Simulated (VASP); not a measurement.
# Adsorption sites of N on Co(0001), part 2 of 8

Aim: adsorption energies of N on the high-symmetry sites of Co(0001), at a coverage of 1/4.

VASP 6.6.1, plane waves and PAW; the level of theory is named at each step.

Still holding for the runs below: The magnetic state follows from one typed start and may not be the lowest.

So far. Step 3 (The bulk reference, job self-consistent run, k-mesh …): The run ends at a pressure of 0.23 GPa.

## 4. Surface relaxation

Level of this step: RPBE, spin-polarised from a ferromagnetic start; plane waves and PAW (Co) (VASP).

System of this step: Co(0001). The cell holds 12 atoms: 12 Co. Its edges and angles: a = 5.024 Å, b = 5.024 Å, c = 19.069 Å, α = 90.0°, β = 90.0°, γ = 60.0°. It derives from Co. 3 layers of hcp Co, cut at this functional's lattice. Vacuum lies along c.

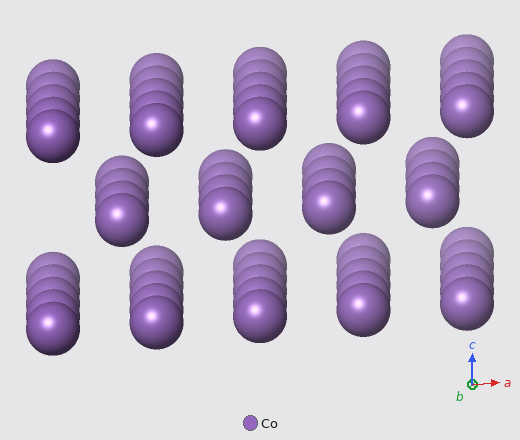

The cell of this step (cobalt purple). 2×2×1 cells are drawn. Some periodic images of atoms are drawn too.

The free atoms relax, while those held by selective dynamics keep their cut positions.

File INCAR:

```
SYSTEM = Co
PREC = Normal
ENCUT = 440
EDIFF = 1E-05
NELM = 120
ISMEAR = 1
SIGMA = 0.15
LREAL = .FALSE.
ALGO = Fast
GGA = RP
NBANDS = 86
ISPIN = 2
MAGMOM = 2 2 2 2 2 2 2 2 2 2 2 2
LASPH = .TRUE.
LMAXMIX = 4
LORBIT = 11
LWAVE = .FALSE.
LCHARG = .FALSE.
KPAR = 4
IBRION = 2
NSW = 40
ISIF = 2
EDIFFG = -0.03
POTIM = 0.4
MAXMIX = 40
IDIPOL = 3
LDIPOL = .TRUE.
DIPOL = 0.5 0.5 0.5
```

File POSCAR:

```
Co
1.0
    5.0237193640      0.0000000000      0.0000000000
    2.5118596820      4.3506685907      0.0000000000
    0.0000000000      0.0000000000     19.0686182875
Co
12
Selective dynamics
Direct
    0.0000000000      0.0000000000      0.3933163800  F F F
    0.5000000000      0.0000000000      0.3933163800  F F F
    0.0000000000      0.5000000000      0.3933163800  F F F
    0.5000000000      0.5000000000      0.3933163800  F F F
    0.8333333300      0.3333333300      0.5000000000  T T T
    0.3333333300      0.3333333300      0.5000000000  T T T
    0.8333333300      0.8333333300      0.5000000000  T T T
    0.3333333300      0.8333333300      0.5000000000  T T T
    0.0000000000      0.0000000000      0.6066836200  T T T
    0.5000000000      0.0000000000      0.6066836200  T T T
    0.0000000000      0.5000000000      0.6066836200  T T T
    0.5000000000      0.5000000000      0.6066836200  T T T
```

File KPOINTS:

```
Automatic mesh
0
Gamma
6 6 1
0 0 0
```

PAW data sets: Co (PBE family, release 64).

Command:

```
$ mpirun -np 4 vasp_std
```

What it wrote:

```text
[banner, memory and clock lines left out]
running    4 mpi-ranks, on    1 nodes
 distrk:  each k-point on    1 cores,    4 groups
 distr:  one band on    1 cores,    1 groups

 POSCAR found type information on POSCAR Co
 POSCAR found :  1 types and      12 ions
 [... a notice as in an earlier step ...]

 LDA part: xc-table for (Slater+PW92), standard interpolation
 POSCAR, INCAR and KPOINTS ok, starting setup
 FFT: planning ... GRIDC
 FFT: planning ... GRID_SOFT
 FFT: planning ... GRID
 WAVECAR not read
 entering main loop
       N       E                     dE             d eps       ncg     rms          rms(c)
DAV:   1     0.761617928195E+03    0.76162E+03   -0.41057E+04  2408   0.111E+03
DAV:   2    -0.257852370946E+02   -0.78740E+03   -0.72817E+03  2408   0.277E+02
DAV:   3    -0.819232780753E+02   -0.56138E+02   -0.50924E+02  2578   0.107E+02
DAV:   4    -0.831304447816E+02   -0.12072E+01   -0.12017E+01  2648   0.182E+01
DAV:   5    -0.831647799251E+02   -0.34335E-01   -0.34334E-01  3612   0.185E+00    0.328E+01
RMM:   6    -0.994326656499E+02   -0.16268E+02   -0.11842E+02  2416   0.636E+01    0.757E+01
RMM:   7    -0.893498246984E+02    0.10083E+02   -0.45354E+01  2425   0.371E+01    0.507E+01
RMM:   8    -0.716821273854E+02    0.17668E+02   -0.10586E+01  2425   0.197E+01    0.167E+01
RMM:   9    -0.714447131889E+02    0.23741E+00   -0.21626E+00  2430   0.635E+00    0.110E+01
RMM:  10    -0.712627955490E+02    0.18192E+00   -0.97585E-01  2437   0.485E+00    0.403E+00
RMM:  11    -0.722526614416E+02   -0.98987E+00   -0.41968E-01  2433   0.283E+00    0.137E+01
RMM:  12    -0.715484346813E+02    0.70423E+00   -0.29942E-01  2431   0.283E+00    0.211E+00
RMM:  13    -0.720320408562E+02   -0.48361E+00   -0.18499E-01  2443   0.143E+00    0.895E-01
RMM:  14    -0.723462023941E+02   -0.31416E+00   -0.79416E-02  2460   0.773E-01    0.738E-01
RMM:  15    -0.727369951247E+02   -0.39079E+00   -0.11632E-01  2503   0.795E-01    0.364E-01
RMM:  16    -0.728512568999E+02   -0.11426E+00   -0.52534E-02  2463   0.454E-01    0.377E-01
RMM:  17    -0.728982587436E+02   -0.47002E-01   -0.23810E-02  2480   0.310E-01    0.214E-01
RMM:  18    -0.729274742815E+02   -0.29216E-01   -0.76001E-03  2513   0.191E-01    0.186E-01
RMM:  19    -0.729419594334E+02   -0.14485E-01   -0.30829E-03  2468   0.122E-01    0.128E-01
RMM:  20    -0.729548077712E+02   -0.12848E-01   -0.11333E-03  2450   0.967E-02    0.874E-02
RMM:  21    -0.729591825639E+02   -0.43748E-02   -0.30056E-04  2435   0.650E-02    0.925E-02
RMM:  22    -0.729634567579E+02   -0.42742E-02   -0.28003E-04  2279   0.388E-02    0.339E-02
RMM:  23    -0.729664504909E+02   -0.29937E-02   -0.27036E-04  2144   0.314E-02    0.216E-02
RMM:  24    -0.729678593485E+02   -0.14089E-02   -0.11485E-04  1869   0.213E-02    0.767E-03
RMM:  25    -0.729682263985E+02   -0.36705E-03   -0.36265E-05  1671   0.139E-02    0.615E-03
RMM:  26    -0.729683553944E+02   -0.12900E-03   -0.14119E-05  1533   0.104E-02    0.481E-03
RMM:  27    -0.729684370076E+02   -0.81613E-04   -0.98339E-06  1449   0.830E-03    0.199E-03
RMM:  28    -0.729684705546E+02   -0.33547E-04   -0.48495E-06  1329   0.553E-03    0.202E-03
RMM:  29    -0.729684772336E+02   -0.66790E-05   -0.18923E-06  1228   0.391E-03
   1 F= -.72968477E+02 E0= -.72972120E+02  d E =-.729685E+02  mag=    21.1087
 curvature:   0.00 expect dE= 0.000E+00 dE for cont linesearch  0.000E+00
 trial: gam= 0.00000 g(F)=  0.563E-02 g(S)=  0.000E+00 ort = 0.000E+00 (trialstep = 0.100E+01)
 search vector abs. value=  0.563E-02
 bond charge predicted
       N       E                     dE             d eps       ncg     rms          rms(c)
DAV:   1    -0.729704487043E+02   -0.19781E-02   -0.85748E-01  2538   0.273E+00    0.453E-01
RMM:   2    -0.729698048580E+02    0.64385E-03   -0.11312E-02  2424   0.581E-01    0.267E-01
RMM:   3    -0.729731401880E+02   -0.33353E-02   -0.33139E-03  2532   0.254E-01    0.620E-02
RMM:   4    -0.729730944076E+02    0.45780E-04   -0.91253E-04  2868   0.119E-01    0.434E-02
RMM:   5    -0.729729782992E+02    0.11611E-03   -0.75310E-05  2049   0.347E-02    0.274E-02
RMM:   6    -0.729730756605E+02   -0.97361E-04   -0.28698E-05  1776   0.199E-02    0.113E-02
RMM:   7    -0.729732608351E+02   -0.18517E-03   -0.13474E-05  1584   0.129E-02    0.616E-03
RMM:   8    -0.729733382121E+02   -0.77377E-04   -0.44973E-06  1469   0.804E-03    0.418E-03
RMM:   9    -0.729735166434E+02   -0.17843E-03   -0.51849E-06  1419   0.541E-03    0.458E-03
RMM:  10    -0.729736351826E+02   -0.11854E-03   -0.49282E-06  1389   0.455E-03    0.261E-03
RMM:  11    -0.729736856911E+02   -0.50509E-04   -0.25551E-06  1236   0.355E-03    0.138E-03
RMM:  12    -0.729736962501E+02   -0.10559E-04   -0.46024E-07   988   0.242E-03    0.999E-04
RMM:  13    -0.729736989900E+02   -0.27399E-05   -0.15396E-07   697   0.186E-03
   2 F= -.72973699E+02 E0= -.72977104E+02  d E =-.522176E-02  mag=    21.1000
[...]
3 F= -.72982595E+02 E0= -.72985416E+02  d E =-.141178E-01  mag=    21.0767
[...]
4 F= -.72980137E+02 E0= -.72981968E+02  d E =-.116602E-01  mag=    21.0315
[...]
5 F= -.72985149E+02 E0= -.72987518E+02  d E =-.166718E-01  mag=    21.0579
[...]
6 F= -.72991080E+02 E0= -.72993216E+02  d E =-.593132E-02  mag=    21.0476
 trial-energy change:   -0.005931  1 .order   -0.005894   -0.006840   -0.004948
 step:   6.8569(harm=  6.8569)  dis= 0.00000  next Energy=   -72.997513 (dE=-0.124E-01)
 bond charge predicted
       N       E                     dE             d eps       ncg     rms          rms(c)
DAV:   1    -0.729209701340E+02    0.70118E-01   -0.20595E+01  2408   0.136E+01    0.249E+00
RMM:   2    -0.729873179839E+02   -0.66348E-01   -0.24127E-01  2415   0.300E+00    0.343E-01
RMM:   3    -0.729939037746E+02   -0.65858E-02   -0.69232E-02  2531   0.115E+00    0.121E-01
RMM:   4    -0.729965447717E+02   -0.26410E-02   -0.17549E-02  3052   0.504E-01    0.187E-01
RMM:   5    -0.729965422010E+02    0.25707E-05   -0.51874E-04  2471   0.775E-02    0.142E-01
RMM:   6    -0.729966140510E+02   -0.71850E-04   -0.10796E-04  2313   0.450E-02    0.107E-01
RMM:   7    -0.729966625794E+02   -0.48528E-04   -0.67130E-05  2203   0.354E-02    0.768E-02
RMM:   8    -0.729966805595E+02   -0.17980E-04   -0.34077E-05  1886   0.227E-02    0.532E-02
RMM:   9    -0.729966750106E+02    0.55489E-05   -0.12918E-05  1653   0.146E-02
   7 F= -.72996675E+02 E0= -.72998194E+02  d E =-.115260E-01  mag=    21.0142
 curvature:  -5.35 expect dE=-0.771E-03 dE for cont linesearch -0.189E-03
 trial: gam= 0.00000 g(F)=  0.144E-03 g(S)=  0.000E+00 ort =-0.446E-03 (trialstep = 0.289E+01)
 search vector abs. value=  0.144E-03
 reached required accuracy - stopping structural energy minimisation
```

Elapsed: 5.5 min, on 4 MPI ranks of Intel Xeon 6975P-C (Granite Rapids), shared host; peak memory 2.1 GiB; 18 min of CPU time.

OUTCAR, selected parts (step 4):

```text
  LATTYP: Found a hexagonal cell.
 ALAT       =     5.0237193640
 C/A-ratio  =     3.7957172577

 Subroutine GETGRP returns: Found 12 space group operations
 (whereof 12 operations were pure point group operations)

The static configuration has the point symmetry D_3h.

 Found      7 irreducible k-points:

   k-points           NKPTS =      7   k-points in BZ     NKDIM =      7   number of bands    NBANDS=     86

   dimension x,y,z NGX =    28 NGY =   28 NGZ =   98
   dimension x,y,z NGXF=    56 NGYF=   56 NGZF=  196

   ENCUT  =  440.0 eV  32.34 Ry    5.69 a.u.   8.59  8.59 32.61*2*pi/ulx,y,z

   NELECT =     108.0000    total number of electrons

 dipolmoment           0.000000      0.000000      0.000992 electrons x Angstroem

 E-fermi :   0.0984

 spin component 1
 k-point     1 :       0.0000    0.0000    0.0000
  band No.  band energies     occupation
    ...
     59      -0.5494      1.00000
     60      -0.5494      1.00000
     61      -0.5483      1.00000
     62      -0.5483      1.00000
     63      -0.5483      1.00000
     64       0.4401     -0.00295
     65       1.1818     -0.00000
     66       1.1818     -0.00000
     67       1.1818     -0.00000
     68       1.9204     -0.00000
    ...

 k-point     2 :       0.1667    0.0000    0.0000
  band No.  band energies     occupation
    ...
     60      -0.6423      1.00000
     61      -0.6413      1.00000
     62      -0.6413      1.00000
     63      -0.4590      1.00000
     64      -0.0693      1.03344
     65       0.9310     -0.00000
     66       1.0740     -0.00000
     67       1.1534     -0.00000
     68       1.1534     -0.00000
     69       2.1096     -0.00000
    ...

 k-point     3 :       0.3333    0.0000    0.0000
  band No.  band energies     occupation
    ...
     60      -0.8922      1.00000
     61      -0.7958      1.00000
     62      -0.6768      1.00000
     63      -0.6768      1.00000
     64      -0.4001      1.00001
     65       0.3298     -0.02571
     66       1.2143     -0.00000
     67       1.2143     -0.00000
     68       2.2875     -0.00000
     69       2.3512     -0.00000
    ...

 k-point     4 :       0.5000    0.0000    0.0000
  band No.  band energies     occupation
    ...
     60      -1.0321      1.00000
     61      -0.8575      1.00000
     62      -0.8575      1.00000
     63      -0.6712      1.00000
     64      -0.6712      1.00000
     65       1.2556     -0.00000
     66       1.2556     -0.00000
     67       1.2932     -0.00000
     68       1.2932     -0.00000
     69       2.4340     -0.00000
    ...

  Total       -4.8823265     -4.8823265     -0.5548836     -0.0000000      0.0000000      0.0000000
  in kB      -18.7688130    -18.7688130     -2.1331034     -0.0000000      0.0000000      0.0000000
  external PRESSURE =     -13.2235765 kB  Pullay stress =       0.0000000 kB

  energy-cutoff  :      440.00
  volume of cell :      416.77
      direct lattice vectors                 reciprocal lattice vectors
     5.023719364  0.000000000  0.000000000     0.199055705 -0.114924865  0.000000000
     2.511859682  4.350668591  0.000000000     0.000000000  0.229849730  0.000000000
     0.000000000  0.000000000 19.068618288     0.000000000  0.000000000  0.052442185

 POSITION                                       TOTAL-FORCE (eV/Angst)
 -----------------------------------------------------------------------------------
      0.00000      0.00000      7.50000         0.000000     -0.000000     -0.016845
      2.51186      0.00000      7.50000        -0.000000     -0.000000     -0.016845
      1.25593      2.17533      7.50000        -0.000000      0.000000     -0.016845
      3.76779      2.17533      7.50000        -0.000000     -0.000000     -0.016845
      5.02372      1.45022      9.49464        -0.000000      0.000000      0.028321
      2.51186      1.45022      9.49464        -0.000000      0.000000      0.028321
      6.27965      3.62556      9.49464        -0.000000      0.000000      0.028321
      3.76779      3.62556      9.49464         0.000000     -0.000000      0.028321
      0.00000      0.00000     11.49695         0.000000      0.000000     -0.011476
      2.51186      0.00000     11.49695        -0.000000      0.000000     -0.011476
      1.25593      2.17533     11.49695         0.000000      0.000000     -0.011476
      3.76779      2.17533     11.49695        -0.000000      0.000000     -0.011476
 -----------------------------------------------------------------------------------
    total drift:                                0.000001      0.000001      0.006864

  FREE ENERGIE OF THE ION-ELECTRON SYSTEM (eV)
  ---------------------------------------------------
  free  energy   TOTEN  =       -72.9966750106 eV

  energy  without entropy=      -73.0012312694  energy(sigma->0) =      -72.99819376

 vacuum level on the upper side and lower side of the slab         4.428         4.459

 total charge
# of ion       s       p       d       tot
------------------------------------------
    1        0.478   0.396   7.218   8.092
    2        0.478   0.396   7.218   8.092
    3        0.478   0.396   7.218   8.092
    4        0.478   0.396   7.218   8.092
    5        0.484   0.516   7.250   8.250
    6        0.484   0.516   7.250   8.250
    7        0.484   0.516   7.250   8.250
    8        0.484   0.516   7.250   8.250
    9        0.477   0.395   7.216   8.088
   10        0.477   0.395   7.216   8.088
   11        0.477   0.395   7.216   8.088
   12        0.477   0.395   7.216   8.088
--------------------------------------------------
tot          5.756   5.228  86.736  97.719

 magnetization (x)
# of ion       s       p       d       tot
------------------------------------------
    1       -0.010  -0.046   1.850   1.794
    2       -0.010  -0.046   1.850   1.794
    3       -0.010  -0.046   1.850   1.794
    4       -0.010  -0.046   1.850   1.794
    5       -0.015  -0.054   1.821   1.752
    6       -0.015  -0.054   1.821   1.752
    7       -0.015  -0.054   1.821   1.752
    8       -0.015  -0.054   1.821   1.752
    9       -0.010  -0.046   1.852   1.796
   10       -0.010  -0.046   1.852   1.796
   11       -0.010  -0.046   1.852   1.796
   12       -0.010  -0.046   1.852   1.796
--------------------------------------------------
tot         -0.141  -0.584  22.095  21.370

[... 1 part as in an earlier step ...]

[... 11 further parts left out ...]
```

CONTCAR:

```
Co
   1.00000000000000
     5.0237193639999997    0.0000000000000000    0.0000000000000000
     2.5118596819999999    4.3506685906999998    0.0000000000000000
     0.0000000000000000    0.0000000000000000   19.0686182875000014
  Co
    12
Selective dynamics
Direct
     0.0000000000000000    0.0000000000000000    0.3933163800000017   F   F   F
     0.5000000000000000    0.0000000000000000    0.3933163800000017   F   F   F
     0.0000000000000000    0.5000000000000000    0.3933163800000017   F   F   F
     0.5000000000000000    0.5000000000000000    0.3933163800000017   F   F   F
     0.8333333300000021    0.3333333300000021    0.4979196777215225   T   T   T
     0.3333333300000021    0.3333333300000021    0.4979196777215225   T   T   T
     0.8333333300000021    0.8333333300000021    0.4979196777215225   T   T   T
     0.3333333300000021    0.8333333300000021    0.4979196777215225   T   T   T
     0.0000000000000000    0.0000000000000000    0.6029254175218469   T   T   T
     0.5000000000000000    0.0000000000000000    0.6029254175218469   T   T   T
     0.0000000000000000    0.5000000000000000    0.6029254175218469   T   T   T
     0.5000000000000000    0.5000000000000000    0.6029254175218469   T   T   T
```

The run keeps the 6 symmetry operations of its start, so it cannot find a distortion of lower symmetry.

The steps of the relaxation:

| step | energy less that of the first step (eV) | largest force (eV/Å) |
| --- | --- | --- |
| 1 | 0.0000 | 0.1909 |
| 2 | -0.0052 | 0.1602 |
| 3 | -0.0141 | 0.0932 |
| 4 | -0.0117 | 0.2560 |
| 5 | -0.0167 | 0.1500 |
| 6 | -0.0226 | 0.1088 |
| 7 | -0.0282 | 0.0283 |

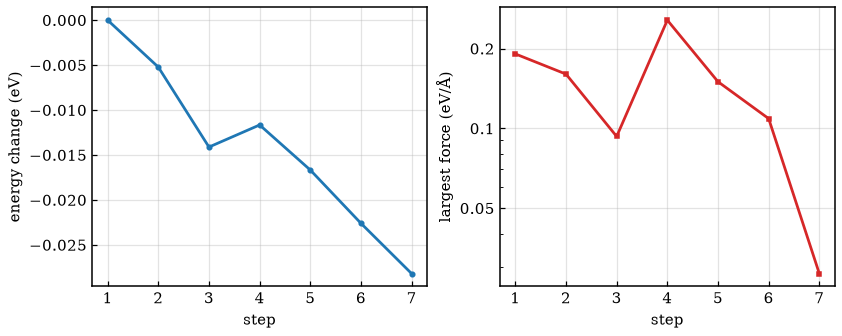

Energy and largest force along the relaxation.

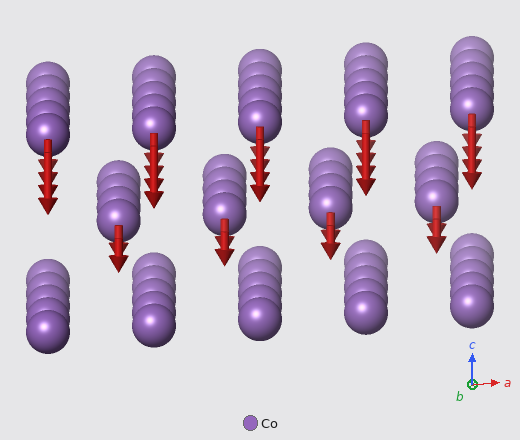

Displacements in the relaxation, exaggerated; the longest in the cell stands for 0.07 Å. 2×2×1 cells are drawn. Some periodic images of atoms are drawn too.

The atoms that moved most (Å):

| atom | dx | dy | dz | length |
| --- | --- | --- | --- | --- |
| Co12 | 0.000 | 0.000 | -0.072 | 0.072 |
| Co11 | 0.000 | 0.000 | -0.072 | 0.072 |
| Co10 | 0.000 | 0.000 | -0.072 | 0.072 |
| Co9 | 0.000 | 0.000 | -0.072 | 0.072 |
| Co8 | 0.000 | 0.000 | -0.040 | 0.040 |
| Co7 | 0.000 | 0.000 | -0.040 | 0.040 |
| Co6 | 0.000 | 0.000 | -0.040 | 0.040 |
| Co5 | 0.000 | 0.000 | -0.040 | 0.040 |

Final coordinates:

```
Co
1.0
     5.02372    0.00000    0.00000
     2.51186    4.35067    0.00000
     0.00000    0.00000   19.06862
Co
12
Cartesian
  0.0000 0.0000 7.5000
  2.5119 0.0000 7.5000
  1.2559 2.1753 7.5000
  3.7678 2.1753 7.5000
  5.0237 1.4502 9.4946
  2.5119 1.4502 9.4946
  6.2796 3.6256 9.4946
  3.7678 3.6256 9.4946
  0.0000 0.0000 11.4970
  2.5119 0.0000 11.4970
  1.2559 2.1753 11.4970
  3.7678 2.1753 11.4970
```

This step gave:

* electronic cycles: 83
* electrons: 108
* free energy (TOTEN): -72.9967 eV
* energy at zero smearing: -72.9982 eV
* Fermi energy: 0.0984 eV
* moment of the cell, from the last line of the log: 21.01 μB
* dipole moment: 0, 0, 9.92e-4 e·Å

Spin moment in the PAW sphere by atom:

| atom | spin moment in the PAW sphere (μB) |
| --- | --- |
| Co1 | 1.79 |
| Co2 | 1.79 |
| Co3 | 1.79 |
| Co4 | 1.79 |
| Co5 | 1.75 |
| Co6 | 1.75 |
| Co7 | 1.75 |
| Co8 | 1.75 |
| Co9 | 1.80 |
| Co10 | 1.80 |
| Co11 | 1.80 |
| Co12 | 1.80 |

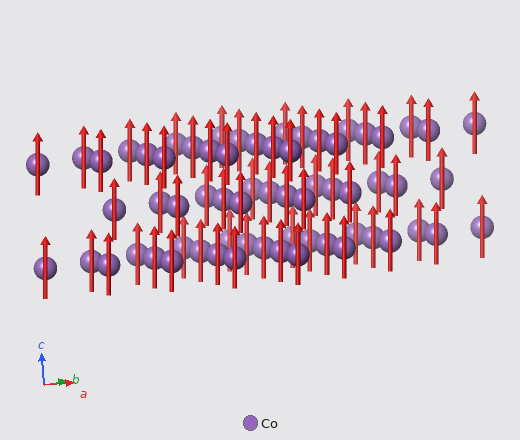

Spin moment in the PAW sphere as arrows, the longest 1.80 μB. Up and down stand for the sign. Arrows give size and sign along the axis of quantisation, drawn up and down the page. 2×2×1 cells are drawn. Some periodic images of atoms are drawn too.

The run ended after 7 ionic steps, 0.028 eV below its first step, once the forces on the free atoms met EDIFFG = -0.03.

[end of part 2 of 8]

[Lines on the potential files, build, host, timing and source positions are cut from VASP's logs without a mark.]

[Logs are printed without paths, hosts, clocks, repeated set-up lines and the standing remarks that a program may print on its own settings, such as how far it seeks lower states.]

[Hosts, paths, dates, database ids (printed as entryN), source tags and the programs' standing remarks are cut or masked in the printed files.]

[Runs that stopped without an error message from VASP are left out.]

[In band tables of VASP the shares of atoms and orbitals are scaled to a sum of 1 inside the atoms' spheres.]
